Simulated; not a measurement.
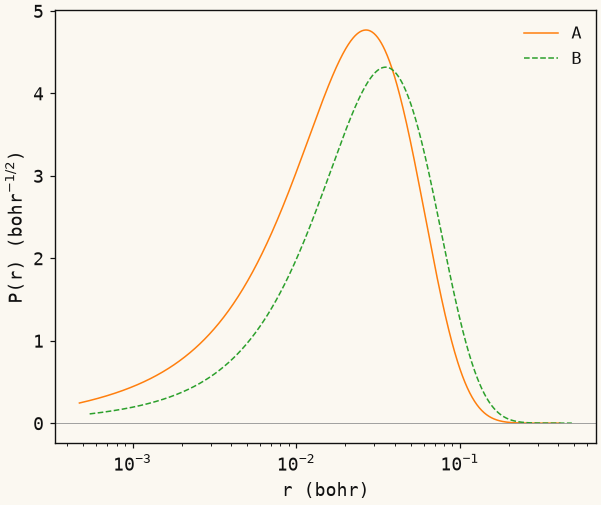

Two nuclei with the same 21 electrons, [Ar] 3d3 (3d3/2: 3), were computed: Sg⁸⁵⁺; U⁷¹⁺. All numbers are computed, not measured: Dirac Kohn-Sham, BLYP, spin-unpolarised, spherical densities, finite nucleus (the in-house radial solver).

The plot shows P(r) = r R(r) of the 2p1/2 orbital in both runs (large components where relativistic).

> Assign A and B.

A is Sg⁸⁵⁺ (⟨r⟩ = 0.0350 bohr, eigenvalue −39.34 keV); B is U⁷¹⁺ (⟨r⟩ = 0.0455 bohr, eigenvalue −26.46 keV). The larger nuclear charge pulls the orbital in.

Timing: two timed runs behind this took 0.07 s of wall time each, on one thread (processor not recorded).
